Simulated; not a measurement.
**Ligand exchange: C2H7BO + CHF3S → C2H7BS + CHF3O**

Gas-phase species: C2H7BO `CCBO`, singlet; CHF3S `FC(F)(F)S`, singlet; C2H7BS `CCBS`, singlet; CHF3O `OC(F)(F)F`, singlet. The partners trade OH for SH: B–OH and C–SH bonds give way to B–SH and C–OH.

Shapes, held fixed at every level: PBE0-D4/def2-TZVP. Flexible molecules stand in one conformer, not always the lowest. Programs: an electronic-structure code. The zero-point and thermal change to 298 K, harmonic and unscaled (PBE0-D4/def2-TZVP), is +0.6 kJ/mol.

```csv
level,kind,ΔH(298 K) (kJ/mol),less CCSD(T)/CBS estimate
HF/def2-SVP,Hartree–Fock,-21.4,-29.0
SPW92/def2-TZVPP,LDA,+2.6,-5.0
B3LYP-D4/def2-TZVPP,global hybrid,+10.6,+3.0
wB97X-V/def2-TZVPP,range-separated hybrid,+5.7,-1.9
MP2/def2-TZVPP,perturbation theory,+2.6,-5.0
CCSD(T)/def2-TZVPP,coupled cluster or CI,+2.3,-5.3
CCSD/def2-TZVPP,coupled cluster or CI,+1.7,-5.9
CCSD(T)/CBS estimate,coupled cluster or CI,+7.6,0.0
```

The highest level, CCSD(T)/CBS estimate, gives ΔH(298 K) = +7.6 kJ/mol; the levels span -21.4 to +10.6. They disagree on the sign: 7 of 8 are positive. The column of differences is taken from that level and isn't an error. No measured value is set beside it here. The CBS estimate extrapolates MP2 from def2-TZVPP and def2-QZVPP and adds CCSD(T) − MP2 in the triple-zeta set, cores frozen.

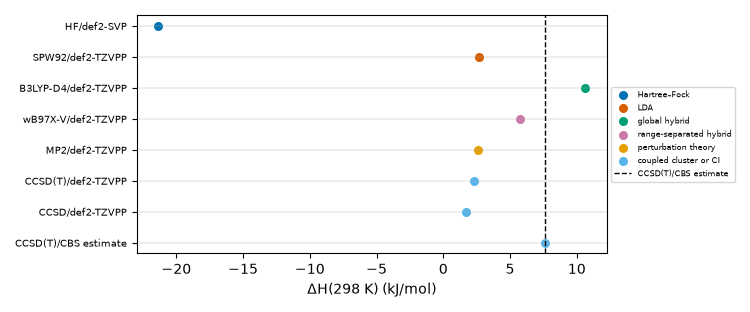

The values of the table, level by level.

Run times: 28 timed runs behind this (inputs of 6 to 11 atoms) took 0.65 s to 4.3 min of wall time each (median 8.3 s), on 2 threads (processor not recorded), plus one NVIDIA H100 GPU for 2 of the runs. Some GPUs were shared, so the times are rough. The program was a development build.
